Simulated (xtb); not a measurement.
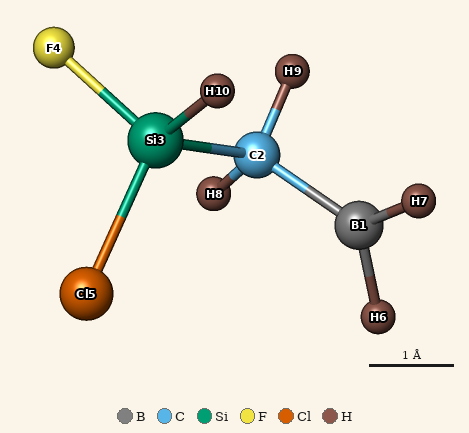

Fig. 1: The starting structure (ball-and-stick view, seen at a tilt; atoms are numbered from 1 in the order of the input).

# Geometry relaxation of CH₅BClFSi (part 1 of 4)

The run: geometry relaxation of CH₅BClFSi, SMILES BC[SiH](F)Cl. Method and program: GFN2-xTB (xtb 6.7.1).

The geometry: force field.

**Log**
```
* xtb version 6.7.1
   ID    Z sym.   atoms
    1    5 B      1
    2    6 C      2
    3   14 Si     3
    4    9 F      4
    5   17 Cl     5
    6    1 H      6-10

           -------------------------------------------------
          |                Calculation Setup                |
           -------------------------------------------------

          program call               : xtb input.sdf --json -I xtb.inp -o
          coordinate file            : input.sdf
          omp threads                :                     1

           -------------------------------------------------
          |                 G F N 2 - x T B                 |
           -------------------------------------------------

      * Hamiltonian:
        H0-scaling (s, p, d)           1.850000    2.230000    2.230000
        zeta-weighting                 0.500000
      * Dispersion:
        s8                             2.700000
        a1                             0.520000
        a2                             5.000000
        s9                             5.000000
      * Repulsion:
        kExp                           1.500000    1.000000
        rExp                           1.000000
      * Coulomb:
        alpha                          2.000000
        third order                    shell-resolved
        anisotropic                    true
        a3                             3.000000
        a5                             4.000000
        cn-shift                       1.200000
        cn-exp                         4.000000
        max-rad                        5.000000

          ...................................................
          :                      SETUP                      :
          :.................................................:
          :  # basis functions                  37          :
          :  # atomic orbitals                  35          :
          :  # shells                           17          :
          :  # electrons                        30          :
          :  max. iterations                   250          :
          :  Hamiltonian                  GFN2-xTB          :
          :  restarted?                      false          :
          :  GBSA solvation                  false          :
          :  PC potential                    false          :
          :  electronic temp.          300.0000000     K    :
          :  accuracy                    1.0000000          :
          :  -> integral cutoff          0.2500000E+02      :
          :  -> integral neglect         0.1000000E-07      :
          :  -> SCF convergence          0.1000000E-05 Eh   :
          :  -> wf. convergence          0.1000000E-03 e    :
          :  Broyden damping             0.4000000          :
          :  net charge                          0          :
          :  unpaired electrons                  0          :
          ...................................................

 iter      E             dE          RMSdq      gap      omega  full diag
   1    -16.8738064 -0.168738E+02  0.958E+00    5.62       0.0  T
   2    -17.0803679 -0.206562E+00  0.612E+00    3.06       1.0  T
   3    -17.0914812 -0.111133E-01  0.343E+00    4.41       1.0  T
   4    -17.1028497 -0.113684E-01  0.143E+00    3.95       1.0  T
   5    -17.1072614 -0.441175E-02  0.749E-01    4.34       1.0  T
   6    -17.1099011 -0.263963E-02  0.192E-01    4.20       1.0  T
   7    -17.1099074 -0.637215E-05  0.102E-01    4.16       1.0  T
   8    -17.1099295 -0.220467E-04  0.507E-02    4.17       1.0  T
   9    -17.1099324 -0.290574E-05  0.120E-02    4.17       2.6  T
  10    -17.1099325 -0.170154E-06  0.881E-03    4.17       3.6  T
  11    -17.1099327 -0.159527E-06  0.440E-03    4.17       7.2  T
  12    -17.1099327 -0.242484E-07  0.425E-03    4.17       7.4  T
  13    -17.1099328 -0.365111E-07  0.188E-03    4.17      16.8  T
  14    -17.1099328 -0.741873E-08  0.634E-04    4.17      49.8  T
  15    -17.1099328  0.920711E-09  0.636E-04    4.17      49.7  T

   *** convergence criteria satisfied after 15 iterations ***

         #    Occupation            Energy/Eh            Energy/eV
      -------------------------------------------------------------
         1        2.0000           -1.0595172             -28.8309
       ...           ...                  ...                  ...
         9        2.0000           -0.4955244             -13.4839
        10        2.0000           -0.4616829             -12.5630
        11        2.0000           -0.4559658             -12.4075
        12        2.0000           -0.4437792             -12.0758
        13        2.0000           -0.4409575             -11.9991
        14        2.0000           -0.4373299             -11.9004
        15        2.0000           -0.4197774             -11.4227 (HOMO)
        16                         -0.2664856              -7.2514 (LUMO)
        17                         -0.1934476              -5.2640
        18                         -0.1786567              -4.8615
        19                         -0.1677863              -4.5657
        20                         -0.0459229              -1.2496
       ...                                ...                  ...
        35                          0.7171981              19.5160
      -------------------------------------------------------------
                  HL-Gap            0.1532917 Eh            4.1713 eV
             Fermi-level           -0.3431315 Eh           -9.3371 eV

 SCC (total)                   0 d,  0 h,  0 min,  0.006 sec
 SCC setup                      ...        0 min,  0.000 sec (  1.019%)
 Dispersion                     ...        0 min,  0.000 sec (  0.584%)
 classical contributions        ...        0 min,  0.000 sec (  0.118%)
 integral evaluation            ...        0 min,  0.001 sec ( 12.072%)
 iterations                     ...        0 min,  0.004 sec ( 63.980%)
 molecular gradient             ...        0 min,  0.001 sec ( 21.066%)
 printout                       ...        0 min,  0.000 sec (  0.972%)

         :::::::::::::::::::::::::::::::::::::::::::::::::::::
         ::                     SUMMARY                     ::
         :::::::::::::::::::::::::::::::::::::::::::::::::::::
         :: total energy             -17.015160185521 Eh    ::
         :: gradient norm              0.082474775757 Eh/a0 ::
         :: HOMO-LUMO gap              4.171280440023 eV    ::
         ::.................................................::
         :: SCC energy               -17.109924998996 Eh    ::
         :: -> isotropic ES            0.052896047994 Eh    ::
         :: -> anisotropic ES          0.003050990335 Eh    ::
         :: -> anisotropic XC          0.000820109393 Eh    ::
         :: -> dispersion             -0.006314645190 Eh    ::
         :: repulsion energy           0.094764813476 Eh    ::
         :: add. restraining           0.000000000000 Eh    ::
         :: total charge               0.000000000000 e     ::
         :::::::::::::::::::::::::::::::::::::::::::::::::::::

      -----------------------------------------------------------
     |                   =====================                   |
     |                        A N C O P T                        |
     |                   =====================                   |
     |               Approximate Normal Coordinate               |
     |                Rational Function Optimizer                |
      -----------------------------------------------------------

          ...................................................
          :                      SETUP                      :
          :.................................................:
          :   optimization level            normal          :
          :   max. optcycles                   200          :
          :   ANC micro-cycles                  20          :
          :   degrees of freedom                24          :
          :.................................................:
          :   RF solver                   davidson          :
          :   write xtbopt.log                true          :
          :   linear?                        false          :
          :   energy convergence         0.5000000E-05 Eh   :
          :   grad. convergence          0.1000000E-02 Eh/α :
          :   maximum RF displ.          1.0000000          :
          :   Hlow (freq-cutoff)         0.1000000E-01      :
          :   Hmax (freq-cutoff)         5.0000000          :
          :   S6 in model hess.         20.0000000          :
          ...................................................

generating ANC from exact Hessian ...
Using Lindh-Hessian (1995)
 Shifting diagonal of input Hessian by    8.1317620299968148E-003
 Lowest  eigenvalues of input Hessian
    0.000000    0.000000    0.000000    0.000000    0.000000    0.000000
    0.010000    0.010781    0.012745    0.014806    0.018767    0.026026
    0.031274    0.035039    0.039775    0.044218    0.056468    0.063448
 Highest eigenvalues
    0.516136    0.758381    0.898466    0.996524    1.134447    1.279359

........................................................................
.............................. CYCLE    1 ..............................
........................................................................

 iter      E             dE          RMSdq      gap      omega  full diag
   1    -17.1099328 -0.171099E+02  0.394E-04    4.17       0.0  T
   2    -17.1099328 -0.823491E-09  0.205E-04    4.17     153.9  T
   3    -17.1099328 -0.219387E-09  0.104E-04    4.17     305.3  T
     SCC iter.                  ...        0 min,  0.001 sec
     gradient                   ...        0 min,  0.001 sec
 * total energy  :   -17.0151602 Eh     change       -0.3496559E-08 Eh
   gradient norm :     0.0824765 Eh/α   predicted     0.0000000E+00 (-100.00%)
   displ. norm   :     0.3573497 α      lambda       -0.1703338E-01
   maximum displ.:     0.1557233 α      in ANC's #8, #11, #16, ...

........................................................................
.............................. CYCLE    2 ..............................
........................................................................

 iter      E             dE          RMSdq      gap      omega  full diag
   1    -17.1304536 -0.171305E+02  0.864E-01    4.24       0.0  T
   2    -17.1305811 -0.127499E-03  0.625E-01    4.28       1.0  T
   3    -17.1306336 -0.525774E-04  0.165E-01    4.28       1.0  T
   4    -17.1306504 -0.167460E-04  0.966E-02    4.29       1.0  T
   5    -17.1306595 -0.910733E-05  0.519E-02    4.28       1.0  T
   6    -17.1306643 -0.481236E-05  0.428E-02    4.28       1.0  T
   7    -17.1306701 -0.577630E-05  0.277E-02    4.28       1.1  T
   8    -17.1306728 -0.267924E-05  0.137E-02    4.28       2.3  T
   9    -17.1306734 -0.678304E-06  0.636E-03    4.28       5.0  T
  10    -17.1306735 -0.555401E-07  0.275E-03    4.28      11.5  T
  11    -17.1306735 -0.115745E-07  0.133E-03    4.28      23.7  T
  12    -17.1306735 -0.484606E-08  0.746E-04    4.28      42.4  T
  13    -17.1306735 -0.987185E-09  0.333E-04    4.28      94.8  T
     SCC iter.                  ...        0 min,  0.003 sec
     gradient                   ...        0 min,  0.001 sec
 * total energy  :   -17.0264780 Eh     change       -0.1131780E-01 Eh
   gradient norm :     0.0373198 Eh/α   predicted    -0.9604261E-02 ( -15.14%)
   displ. norm   :     0.2413043 α      lambda       -0.4019368E-02
   maximum displ.:     0.1185802 α      in ANC's #8, #3, #4, ...

........................................................................
.............................. CYCLE    3 ..............................
........................................................................

 iter      E             dE          RMSdq      gap      omega  full diag
   1    -17.1405205 -0.171405E+02  0.581E-01    4.31       0.0  T
   2    -17.1405733 -0.528388E-04  0.404E-01    4.34       1.0  T
   3    -17.1405817 -0.839802E-05  0.126E-01    4.34       1.0  T
   4    -17.1405837 -0.198793E-05  0.565E-02    4.35       1.0  T
   5    -17.1405849 -0.117906E-05  0.187E-02    4.34       1.7  T
   6    -17.1405860 -0.111495E-05  0.142E-02    4.35       2.2  T
   7    -17.1405865 -0.494909E-06  0.102E-02    4.35       3.1  T
   8    -17.1405868 -0.325853E-06  0.562E-03    4.35       5.6  T
   9    -17.1405869 -0.129040E-06  0.303E-03    4.35      10.4  T
  10    -17.1405870 -0.186517E-07  0.119E-03    4.35      26.6  T
  11    -17.1405870 -0.526761E-09  0.511E-04    4.35      61.9  T
  12    -17.1405870 -0.121052E-09  0.123E-04    4.35     256.8  T
     SCC iter.                  ...        0 min,  0.003 sec
     gradient                   ...        0 min,  0.001 sec
 * total energy  :   -17.0284206 Eh     change       -0.1942656E-02 Eh
   gradient norm :     0.0172317 Eh/α   predicted    -0.2126703E-02 (   9.47%)
   displ. norm   :     0.2114161 α      lambda       -0.1063887E-02
   maximum displ.:     0.1803004 α      in ANC's #3, #1, #9, ...

........................................................................
.............................. CYCLE    4 ..............................
........................................................................

 iter      E             dE          RMSdq      gap      omega  full diag
   1    -17.1397116 -0.171397E+02  0.679E-01    4.36       0.0  T
   2    -17.1397306 -0.189413E-04  0.421E-01    4.38       1.0  T
   3    -17.1397318 -0.126776E-05  0.660E-02    4.37       1.0  T
   4    -17.1397332 -0.136545E-05  0.321E-02    4.39       1.0  T
   5    -17.1397373 -0.407951E-05  0.173E-02    4.38       1.8  T
   6    -17.1397374 -0.152460E-06  0.950E-03    4.38       3.3  T
   7    -17.1397376 -0.228509E-06  0.587E-03    4.38       5.4  T
   8    -17.1397377 -0.793625E-07  0.413E-03    4.38       7.7  T
   9    -17.1397378 -0.710092E-07  0.168E-03    4.38      18.8  T
  10    -17.1397378 -0.455015E-08  0.765E-04    4.38      41.4  T
  11    -17.1397378 -0.120028E-08  0.321E-04    4.38      98.5  T
     SCC iter.                  ...        0 min,  0.002 sec
     gradient                   ...        0 min,  0.001 sec
 * total energy  :   -17.0289003 Eh     change       -0.4796200E-03 Eh
   gradient norm :     0.0124934 Eh/α   predicted    -0.5557189E-03 (  15.87%)
   displ. norm   :     0.2069118 α      lambda       -0.7666937E-03
   maximum displ.:     0.1386376 α      in ANC's #3, #2, #7, ...

........................................................................
.............................. CYCLE    5 ..............................
........................................................................

 iter      E             dE          RMSdq      gap      omega  full diag
   1    -17.1378447 -0.171378E+02  0.670E-01    4.41       0.0  T
   2    -17.1378555 -0.107831E-04  0.409E-01    4.42       1.0  T
   3    -17.1378533  0.212812E-05  0.476E-02    4.41       1.0  T
   4    -17.1378555 -0.213363E-05  0.277E-02    4.43       1.1  T
   5    -17.1378590 -0.349373E-05  0.965E-03    4.42       3.3  T
   6    -17.1378590 -0.258003E-07  0.603E-03    4.42       5.2  T
   7    -17.1378591 -0.840192E-07  0.225E-03    4.42      14.0  T
   8    -17.1378591 -0.103419E-07  0.143E-03    4.42      22.2  T
   9    -17.1378591 -0.589514E-08  0.709E-04    4.42      44.6  T
  10    -17.1378591 -0.161524E-08  0.325E-04    4.42      97.4  T
     SCC iter.                  ...        0 min,  0.002 sec
     gradient                   ...        0 min,  0.001 sec
 * total energy  :   -17.0292344 Eh     change       -0.3341840E-03 Eh
   gradient norm :     0.0077302 Eh/α   predicted    -0.3997601E-03 (  19.62%)
   displ. norm   :     0.0876180 α      lambda       -0.2796388E-03
   maximum displ.:     0.0483744 α      in ANC's #3, #2, #6, ...

........................................................................
.............................. CYCLE    6 ..............................
........................................................................
```

Time and hardware: the xtb run behind this (10 atoms in its input) took 0.08 s of wall time on one thread of Arm Neoverse V2. Launch command: `xtb input.sdf --json -I xtb.inp -o | tee run.log`. The host was shared with other jobs, which can slow a run.
